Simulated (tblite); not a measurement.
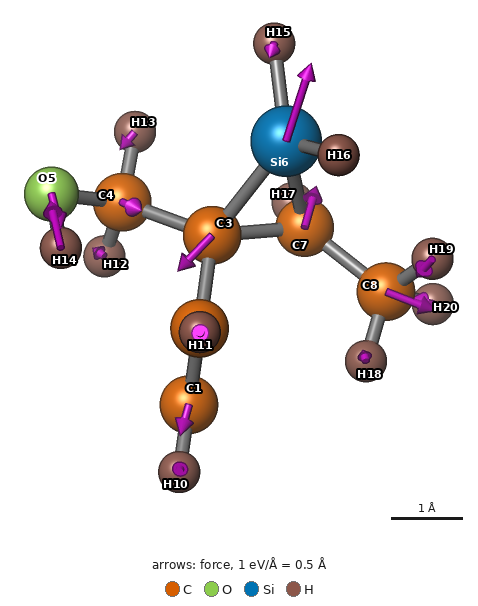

Starting geometry of C$_{6}$H$_{12}$OSi with the computed forces as purple arrows. The picture is a ball-and-stick view, seen face on.

Method: tblite, GFN2-xTB geometry optimisation, gas phase. 

Is this structure relaxed? If not, where do the atoms go?

It isn't relaxed: the largest force vector, on the Si atom, is 2.40 eV/Å. The final displacements have little in common with the starting forces (cosine between the two patterns 0.15). The atom that moves furthest after the best rigid fit is an H atom (2.04 Å). By element the largest moves are H 2.04 Å, C 0.93 Å, O 0.49 Å, Si 0.24 Å. Among the contacts that change: C–Si 1.820 → 1.922 Å, H–O 1.016 → 0.964 Å, C–H 1.124 → 1.087 Å, H–Si 1.480 → 1.447 Å. Bond angles that change, for instance: Si–C–C 109.9° → 123.7°, C–C–H 120.3° → 110.8°, C–Si–H 112.1° → 120.1°. Among other motions, torsion angles change about C–C by about 80°, C–C by about 40°, C–C by about 25°. After 168 geometry steps the energy has fallen by 0.867 eV. Cost: 1.4 s on 1 thread of Arm Neoverse V1 (shared host).
